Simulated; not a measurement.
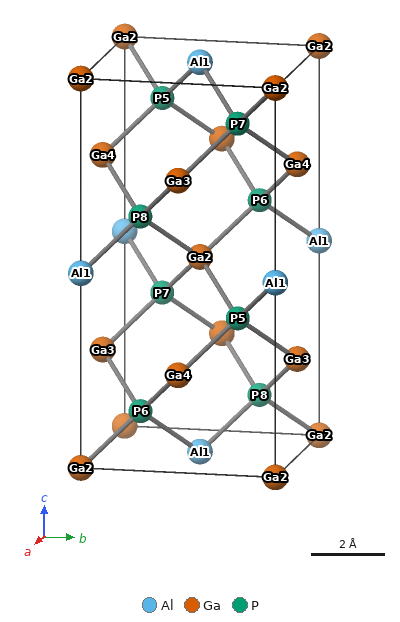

The input geometry (ball-and-stick view of the cell 2 times as large as that of the calculation, set on its symmetry axes, seen slightly off an axis; atoms are numbered from 1 in the order of the input). An atom can appear more than once, as a periodic image. Near neighbours in the periodic cell (some may lie outside the picture): Al has 4 P at 2.38 Å; Ga has 4 P at 2.39 Å; P has 1 Al at 2.38 Å and 3 Ga at 2.39 Å.

## Geometry relaxation, with input and output: AlGa$_{3}$P$_{4}$

AlGa$_{3}$P$_{4}$ (I-42m, 8 atoms in the cell), computed with DFT PBE, scalar-relativistic, plane waves, PAW, no spin polarisation.

The structure was made by a generator, so it may or may not be a known phase. Figures and captions count atoms from 1; the log counts them from 0 in places.

The input:
```yaml
crystal:
  lattice:
    - [-2.7536302, 2.7536302, 5.5070794]
    - [2.7536302, -2.7536302, 5.5070794]
    - [2.7536302, 2.7536302, -5.5070794]
  atoms:
    - { symbol: Al, position: [0.5, 0.5, 0.0] }
    - { symbol: Ga, position: [0.0, 0.0, 0.0] }
    - { symbol: Ga, position: [0.25, 0.75, 0.5] }
    - { symbol: Ga, position: [0.75, 0.25, 0.5] }
    - { symbol: P, position: [0.125649, 0.125649, 0.500781] }
    - { symbol: P, position: [0.375132, 0.874351, 0.0] }
    - { symbol: P, position: [0.624868, 0.624868, 0.499219] }
    - { symbol: P, position: [0.874351, 0.375132, 0.0] }
basis:
  ecutwfc: 420
kpoints:
  mp_grid: { grid: [8, 8, 8] }
hamiltonian:
  xc: pbe
scf:
  occupations: { method: fixed }
output:
  forces: true
  stress: true
  eigenvalues: true
  write_density: true
  write_potential: true
  elf: true
  volumetric_format: npy
relax:
  adjacent_minimum: "off"
  f_tol: 0.001
  max_steps: 60
  cell: { stress_tol: 0.01 }
```

Run on 4 threads of Arm Neoverse V1, 24 GiB of memory available, shared host.

Run as:
```bash
dft run input.yaml --threads 4 --pin off --max-ram 8192MiB --backend cpu --events-out ev --progress --plain --runs-dir out
```

The program's output:
```
Engine: dft, aarch64-unknown-linux-gnu
Pseudopotentials: kind: paw
Pseudopotential: Al, paw, valence charge 3, recommended cutoff 420 eV (normal), Al.paw
Pseudopotential: Ga, paw, valence charge 13, recommended cutoff 420 eV (normal), Ga.paw
Pseudopotential: P, paw, valence charge 5, recommended cutoff 420 eV (normal), P.paw
Functional definition: PBE
  parameter kappa = 0.804
  parameter beta = 0.06672455060314922
  exchange = pbe_x(kappa = kappa, mu = beta*pi^2/3)
  correlation = pbe_c(beta = beta)
Crystal: 8 atoms, lattice volume = 167.029 Å³
Basis set: ecut = 420 eV, 3243 PW (Γ), exchange–correlation on 96×96×96 points (8 copies of the dense FFT grid, shifted against one another)
Bands: 39, of which v1, the nominal top of the filled ones, is band 31 counted from 1 (30 counted from 0)
Symmetry: 8 space group operations
Space group: I-42m (ITA 121), of the structure as read, at distance tolerance 5.5e-5 Å
k-points: 59 of 512 (time reversal used)
Non-local potential: Al, projectors of the file, l = 0: 2, l = 1: 2, l = 2: 1
Non-local potential: Ga, projectors of the file, l = 0: 2, l = 1: 2, l = 2: 3, l = 3: 1
Non-local potential: P, projectors of the file, l = 0: 2, l = 1: 2, l = 2: 2
PAW form: soft (Blöchl's): semilocal exchange-correlation on the pseudo side does not see the compensation charge
PAW one-centre angular grid: Al, 110 points (default); XC on 64 Gauss nodes
PAW one-centre angular grid: Ga, 590 points (default); XC on 64 Gauss nodes
PAW one-centre angular grid: P, 110 points (default); XC on 64 Gauss nodes
Initial density: superposition of atomic densities (neutral atoms: chi_scale 0, normalization atom), corrected by the library's trained network
Initial wavefunctions: pseudopotential atomic-orbital guess
Functional: x = pbe(κ = 0.804, μ = 0.2195149727645171), c = pbe(β = 0.06672455060314922)
SCF iter   1: F=—  HF=-14913.109668 eV  |F-HF|=—  |Δ(HF+E_count)|=         —  Δρ=1.41e-3  dr2=5.57e-3  ethr=1.77e-3  ⟨swp⟩=6.0  Hψ=8826  notcnv=0  defer=326
preconditioner: auto → Resta (q_TF=auto, 2.313 Å⁻¹)  ε∞=4.0  [insulator: Δε(μ)=1.620 eV  Ē_g=13.124 eV  n_scr=36 (ndim 8)  ℏωp=22.6 eV  f_vac=0.004  ε∞_Penn≈4.0]
SCF iter   2: F=—  HF=-14913.105124 eV  |F-HF|=—  |Δ(HF+E_count)|=   4.54e-3  Δρ=8.65e-4  dr2=1.57e-3  ethr=8.98e-6  ⟨swp⟩=3.1  Hψ=5163  notcnv=0  defer=352
SCF iter   3: F=—  HF=-14913.105271 eV  |F-HF|=—  |Δ(HF+E_count)|=   1.46e-4  Δρ=3.95e-4  dr2=2.91e-4  ethr=2.53e-6  ⟨swp⟩=2.0  Hψ=4081  notcnv=0  defer=351
SCF iter   4: F=—  HF=-14913.105228 eV  |F-HF|=—  |Δ(HF+E_count)|=   4.22e-5  Δρ=1.54e-4  dr2=5.17e-5  ethr=4.69e-7  ⟨swp⟩=2.0  Hψ=3989  notcnv=0  defer=345
SCF iter   5: F=—  HF=-14913.105301 eV  |F-HF|=—  |Δ(HF+E_count)|=   7.24e-5  Δρ=4.32e-5  dr2=4.50e-6  ethr=8.33e-8  ⟨swp⟩=2.0  Hψ=3957  notcnv=0  defer=345
SCF iter   6: F=—  HF=-14913.105306 eV  |F-HF|=—  |Δ(HF+E_count)|=   5.19e-6  Δρ=1.07e-5  dr2=1.84e-7  ethr=7.25e-9  ⟨swp⟩=2.0  Hψ=3954  notcnv=0  defer=345
SCF iter   7: F=-14913.105306 eV  HF=-14913.105306 eV  |F-HF|=5.67e-9  |Δ(HF+E_count)|=   3.14e-7  Δρ=2.26e-6  dr2=1.24e-8  ethr=1.61e-10  ⟨swp⟩=19.8  Hψ=20265  notcnv=0
SCF 1 converged in 7 iterations: F = -14913.105306 eV  dr2 = 1.24e-8
  greatest PAW one-centre occupation: 0.994 electrons in one spin orbital (limit 2), on the Ga atom at site 1 (counted from 0), in its partial waves of l = 2
relax step   1: F+E_penalty+E_count = -14913.10530638 eV  Δ(F+E_penalty+E_count) = +0.000e0 eV  max|allowed force component| = 1.316e-4 eV/Å  Δτ_max = 0.0000 Å  P = +0.001 GPa  Ω = 167.029 Å³  (7 SCF iters, dr2 threshold 1.00e-7 eV, accepted)
Initial density: handed on by an earlier stage of this run
Initial wavefunctions: pseudopotential atomic-orbital guess (no wavefunctions were taken with the density)
iter 1 solved again at ethr=2.77e-7 eV; its pass at ethr=3.10e-3 eV (dr2=1.72e-4 eV) is discarded
SCF iter   1: F=—  HF=-14913.105284 eV  |F-HF|=—  |Δ(HF+E_count)|=         —  Δρ=2.14e-6  dr2=1.09e-8  ethr=2.77e-7  ⟨swp⟩=4.1  Hψ=15649  notcnv=0  defer=352
eigensolver tolerance schedule: the retry pair's looser diagonalisation over-reported the residual by 15709.56 of it (diagonalisation noise at an unbounded share of the residual, at the tolerance the schedule requests for it); recorded, not acted on — ethr = c·dr2/N_el stays at c = 1.0e-1
preconditioner: auto → Resta (q_TF=auto, 2.313 Å⁻¹)  ε∞=4.0  [insulator: Δε(μ)=1.631 eV  Ē_g=13.124 eV  n_scr=36 (ndim 8)  ℏωp=22.6 eV  f_vac=0.001  ε∞_Penn≈4.0]
SCF iter   2: F=—  HF=-14913.105306 eV  |F-HF|=—  |Δ(HF+E_count)|=   2.25e-5  Δρ=1.41e-6  dr2=3.22e-9  ethr=1.76e-11  ⟨swp⟩=3.8  Hψ=4976  notcnv=0  defer=350
SCF iter   3: F=—  HF=-14913.105306 eV  |F-HF|=—  |Δ(HF+E_count)|=   1.68e-9  Δρ=6.86e-7  dr2=7.47e-10  ethr=5.19e-12  ⟨swp⟩=2.0  Hψ=3941  notcnv=0  defer=350
SCF iter   4: F=—  HF=-14913.105306 eV  |F-HF|=—  |Δ(HF+E_count)|=   1.54e-9  Δρ=2.05e-7  dr2=9.07e-11  ethr=1.20e-12  ⟨swp⟩=2.3  Hψ=3712  notcnv=0  defer=350
SCF iter   5: F=—  HF=-14913.105306 eV  |F-HF|=—  |Δ(HF+E_count)|=  1.95e-10  Δρ=1.05e-7  dr2=2.10e-11  ethr=1.00e-12  ⟨swp⟩=2.5  Hψ=3136  notcnv=0  defer=350
SCF iter   6: F=—  HF=-14913.105306 eV  |F-HF|=—  |Δ(HF+E_count)|=  4.73e-11  Δρ=3.14e-8  dr2=2.32e-12  ethr=1.00e-12  ⟨swp⟩=15.1  Hψ=15693  notcnv=0
SCF iter   7: F=-14913.105306 eV  HF=-14913.105306 eV  |F-HF|=5.46e-12  |Δ(HF+E_count)|=  1.82e-12  Δρ=1.84e-8  dr2=3.75e-13  ethr=1.00e-12  ⟨swp⟩=5.1  Hψ=9690  notcnv=0
SCF 2 converged in 7 iterations: F = -14913.105306 eV  dr2 = 3.75e-13
relax step   2: F+E_penalty+E_count = -14913.10530639 eV  Δ(F+E_penalty+E_count) = -1.008e-8 eV  max|allowed force component| = 1.111e-4 eV/Å  Δτ_max = 0.0000 Å  P = +0.002 GPa  Ω = 167.029 Å³  stress off target by 3.48e-3 GPa  SCF on the basis re-selected at this cell (its energy is not comparable with the rows above)  (7 SCF iters)
```

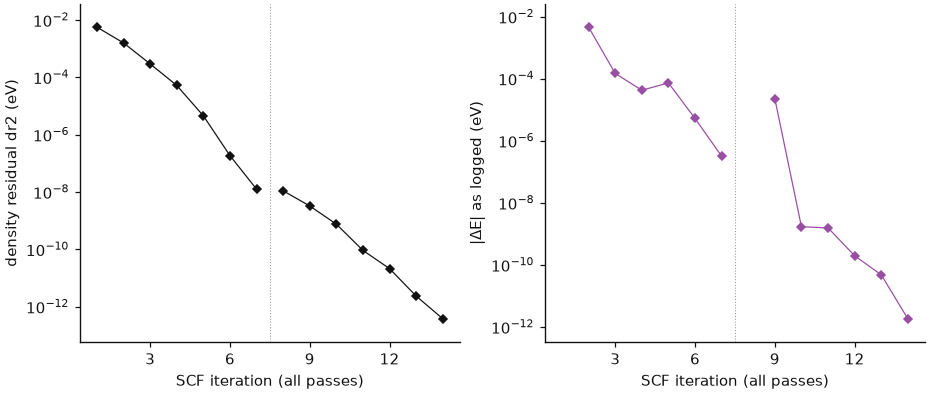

Convergence of the self-consistent field: density residual dr2 and size of the energy change against the SCF iteration. The dotted lines part the SCF passes of the relaxation: geometry steps, rejected trials and re-solves on a re-selected basis. The passes take 7 and 7 iterations.

```
basis re-selected at this cell: Δ(F+E_penalty+E_count) = -1.008e-8 eV, ΔP = +0.000 GPa vs the last step (what re-selecting the basis moved, of the pressure what is left beyond the Pulay correction that the steps carried, after the strain that the cell walked since its last selection, with what the two solves' SCF thresholds leave and, on support functions, any second-order correction that the steps lacked; it is no measure of the basis error at this ecutwfc). This SCF's stress stands 3.48e-3 GPa from its target on what of the cell is left free (relax.cell.stress_tol is 1.00e-2 GPa) and its largest allowed force component is 1.11e-4 eV/Å (relax.f_tol is 1.00e-3 eV/Å): within both
SCF converged after 7 iterations
Free energy (F): -14913.105306 eV
Harris-Foulkes:  -14913.105306 eV  (|F-HF|=5.46e-12)
Internal energy: -14913.105306 eV  (E = F + TS)
E sigma→0 (E₀):  -14913.105306 eV
Fermi energy:    6.215740 eV
--- Per-component energies (eV) ---
  E_band       = -199.642121
  E_kinetic    = 649.151062
  E_local      = -7182.622163  (includes V_loc(G=0)·N_el)
  E_nonlocal   = 1421.166720
  E_hartree    = 3313.637526
  E_xc         = -492.065594
  E_vxc        = -444.760819  (∫ρ·V_xc dr)
  E_paw        = -8712.787871  (= ΣΔE_a)
  E_vpaw       = -1269.851663  (= ΣTr[D̂ρ^β])
  E_aug_tail   = -0.000276  (compensation charges beyond the density's cutoff)
  E_ewald      = -3909.584710
  E_smearing   = -0.000000  (= −TS)
  E_closure    = 0.000000  (closes the sum)
  Σ components = -14913.105306   (vs F -14913.105306, Δ=0.00e0)
--- Forces (eV/Å), atoms counted from 1 ---
  atom   1  Al    -0.00000000     0.00000000    -0.00000000
  atom   2  Ga    -0.00000000     0.00000000     0.00000000
  atom   3  Ga    -0.00000000    -0.00000000     0.00000000
  atom   4  Ga    -0.00000000     0.00000000     0.00000000
  atom   5  P      0.00006695     0.00006695     0.00011111
  atom   6  P     -0.00006695     0.00006695    -0.00011111
  atom   7  P     -0.00006695    -0.00006695     0.00011111
  atom   8  P      0.00006695    -0.00006695    -0.00011111
  max |Σ_I F_I| component: 3.47e-17 eV/Å
--- Stress (GPa, compression-positive) ---
        0.000620       0.000000      -0.000000
        0.000000       0.000620       0.000000
        0.000000      -0.000000       0.003482
  P = ⅓ Tr σ = 0.0016 GPa (0.016 kbar)
--- Band table (eV; the first three rows and the last of 59) ---
  k-point 0: bands = ["-8.2323", "-8.2202", "-8.2202", "-8.1453", "-8.1453", "-8.1392", "-8.1115", "-8.1115", "-8.1034", "-8.0927", "-8.0878", "-8.0756", "-8.0659", "-8.0634", "-8.0577", "-5.8199", "-3.1323", "-3.0611", "-3.0611", "-0.2332", "-0.0691", "0.6582", "2.8326", "2.9326", "3.0883", "3.0883", "3.7789", "3.7789", "6.2061", "6.2157", "6.2157", "7.9310", "7.9943", "8.3612", "10.2688", "10.2688", "10.2691", "10.8197", "10.8197"]
  k-point 1: bands = ["-8.2292", "-8.2202", "-8.2162", "-8.1514", "-8.1441", "-8.1386", "-8.1147", "-8.1140", "-8.1080", "-8.0902", "-8.0849", "-8.0749", "-8.0660", "-8.0642", "-8.0594", "-5.6949", "-3.2496", "-3.2139", "-3.1183", "-0.1593", "0.0466", "0.6936", "2.6735", "2.7454", "3.2420", "3.6889", "3.7176", "3.8824", "5.1858", "5.8699", "6.1657", "8.1317", "8.7887", "9.0702", "10.2404", "10.2786", "10.3957", "10.5055", "10.8104"]
  k-point 2: bands = ["-8.2254", "-8.2171", "-8.2071", "-8.1663", "-8.1411", "-8.1374", "-8.1227", "-8.1211", "-8.1174", "-8.0838", "-8.0781", "-8.0732", "-8.0662", "-8.0656", "-8.0632", "-5.3324", "-3.6117", "-3.5215", "-3.1650", "-0.0208", "0.0743", "0.6138", "2.5642", "3.2327", "3.2716", "3.7017", "4.1788", "4.4719", "4.4741", "5.0177", "5.9876", "8.4675", "9.2805", "9.5996", "10.0245", "10.4955", "10.5725", "10.5847", "10.7509"]
  k-point 58: bands = ["-8.2306", "-8.2306", "-8.2187", "-8.1611", "-8.1324", "-8.1324", "-8.1105", "-8.1105", "-8.1019", "-8.0979", "-8.0858", "-8.0853", "-8.0627", "-8.0608", "-8.0530", "-4.9381", "-4.7719", "-3.1325", "-3.1325", "-0.2871", "0.1801", "2.5734", "3.0198", "3.7715", "3.7783", "3.7783", "3.7892", "4.6424", "4.6424", "4.7625", "4.7625", "7.9195", "7.9195", "7.9697", "8.2167", "8.4821", "8.8673", "9.9780", "10.0928"]
--- Relaxed structure (1 steps of the walk, 1 accepted, 1 SCFs on fresh bases) ---
  F+E_penalty+E_count = -14913.10530639 eV   max|allowed force component| = 1.111e-4 eV/Å   (the final SCF, on the basis selected at the relaxed cell)
  cell:  # Å, volume = 167.0293 Å³
    - [-2.7536302, 2.7536302, 5.5070794]
    - [2.7536302, -2.7536302, 5.5070794]
    - [2.7536302, 2.7536302, -5.5070794]
  atoms:
    - { symbol: Al, position: [0.49999999999999994, 0.49999999999999994, 0.0] }
    - { symbol: Ga, position: [0.0, 0.0, 0.0] }
    - { symbol: Ga, position: [0.24999999999999997, 0.7499999999999999, 0.49999999999999994] }
    - { symbol: Ga, position: [0.7499999999999999, 0.24999999999999997, 0.49999999999999994] }
    - { symbol: P, position: [0.12564899999999996, 0.12564899999999996, 0.5007809999999999] }
    - { symbol: P, position: [0.3751319999999999, 0.874351, 0.0] }
    - { symbol: P, position: [0.6248679999999999, 0.6248679999999999, 0.4992189999999999] }
    - { symbol: P, position: [0.874351, 0.3751319999999999, 0.0] }
```

Trajectory as extended XYZ (Å, eV, eV/Å), 2 frames, from step=1 to step=2:
```
8
Lattice="-2.7536 2.7536 5.5071 2.7536 -2.7536 5.5071 2.7536 2.7536 -5.5071" Properties=species:S:1:pos:R:3:forces:R:3 step=1 energy=-14913.10531 pressure_GPa=0.00
Al    0.0000    0.0000    5.5071    0.0000   0.0000   0.0000
Ga    0.0000    0.0000    0.0000    0.0000   0.0000   0.0000
Ga    2.7536    0.0000    2.7535    0.0000   0.0000   0.0000
Ga    0.0000    2.7536    2.7535    0.0000   0.0000   0.0000
P     1.3790    1.3790   -1.3739    0.0001   0.0001   0.0001
P     1.3747   -1.3747    6.8810   -0.0001   0.0001  -0.0001
P     1.3747    1.3747    4.1332   -0.0001  -0.0001   0.0001
P    -1.3747    1.3747    6.8810    0.0001  -0.0001  -0.0001
8
Lattice="-2.7536 2.7536 5.5071 2.7536 -2.7536 5.5071 2.7536 2.7536 -5.5071" Properties=species:S:1:pos:R:3:forces:R:3 step=2 energy=-14913.10531 pressure_GPa=0.00
Al    0.0000    0.0000    5.5071    0.0000   0.0000   0.0000
Ga    0.0000    0.0000    0.0000    0.0000   0.0000   0.0000
Ga    2.7536    0.0000    2.7535    0.0000   0.0000   0.0000
Ga    0.0000    2.7536    2.7535    0.0000   0.0000   0.0000
P     1.3790    1.3790   -1.3739    0.0001   0.0001   0.0001
P     1.3747   -1.3747    6.8810   -0.0001   0.0001  -0.0001
P     1.3747    1.3747    4.1332   -0.0001  -0.0001   0.0001
P    -1.3747    1.3747    6.8810    0.0001  -0.0001  -0.0001
```

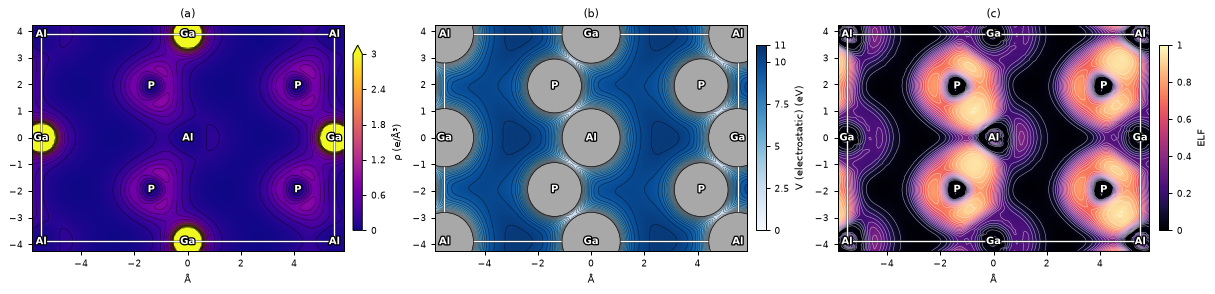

(a) valence pseudo-density; (b) electrostatic potential energy of an electron; (c) electron localisation function on the (11̄0) plane of the conventional cell. Grey discs, where drawn, cover atomic cores. Ga–P (2.39 Å): ρ at the midpoint is about 0.53 e/Å³; the ELF is about 0.75 at the midpoint. Away from the nuclei the density in this plane falls to 0.02 e/Å³ at its lowest. The strong features right at Ga lie inside the PAW spheres (semicore, d or f shells) and say nothing about bonding. Outside the cores the potential energy rises away from the atoms and is highest about 2.4 Å from the nearest atoms; outside the discs it spans about 10 eV, and its zero is arbitrary. In a PAW calculation such maps are meaningful between the atoms, not at the nuclei.

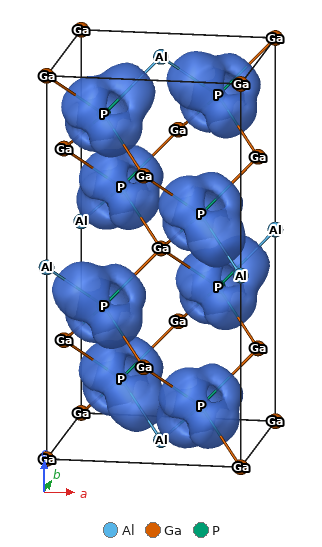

Isosurface of the ELF at 0.75 (blue), seen slightly off an axis. Core shells and regions of very low density are left out. Sticks mark near contacts. The outline is the cell set on symmetry axes. Along the contacts the grid gives the following. Ga–P (2.39 Å): the ELF is about 0.75 at the midpoint.

Key numbers:

| quantity | value |
| --- | --- |
| outcome | converged |
| space group (tolerance 0.01 Å) | I-42m (121) |
| electrons treated | 62 |
| free energy | −14913.1053 eV |
| Fermi energy | 6.216 eV |
| gap on the k-point mesh | 1.63 eV |
| pressure | 0.00 GPa |
| final volume | 167.03 Å³ |
| largest force (length of the vector) at the end | under 0.001 eV/Å |
| final cell | a = 6.745 Å, b = 6.745 Å, c = 6.745 Å, α = 131.81°, β = 131.81°, γ = 70.53° |
| wall time | 31 s (CPU time 2 min) |
| peak memory | 0.68 GiB |
